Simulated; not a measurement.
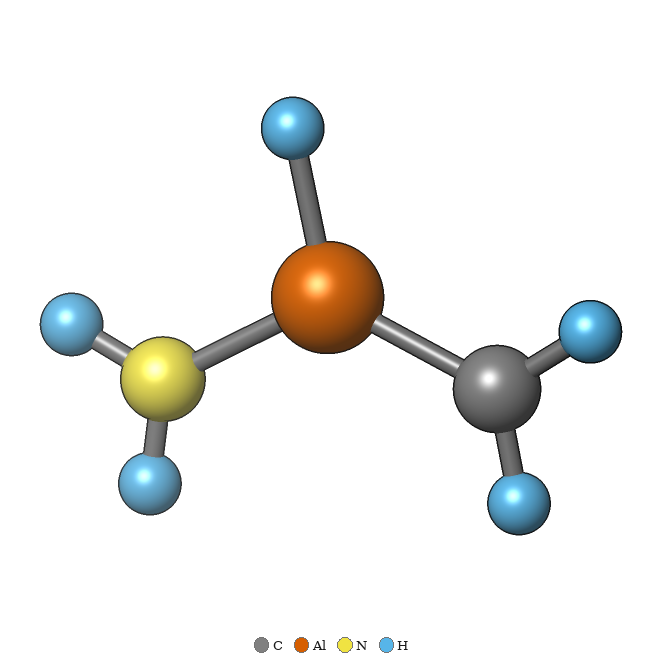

The species has charge −1 and is a spin singlet. The geometry was computed by an optimisation with PBE-D4/def2-SVPD. No frequency run is at hand to confirm it as a minimum. Properties computed with RKS PBE-D4/def2-SVPD.

Estimate the dispersion correction.

Answer. −13.2 kJ/mol.

Timing: the run behind this (8 atoms in its input) took 17 s (wall time) on 2 threads of Arm Neoverse V2. The host was shared, and the program was a development build.
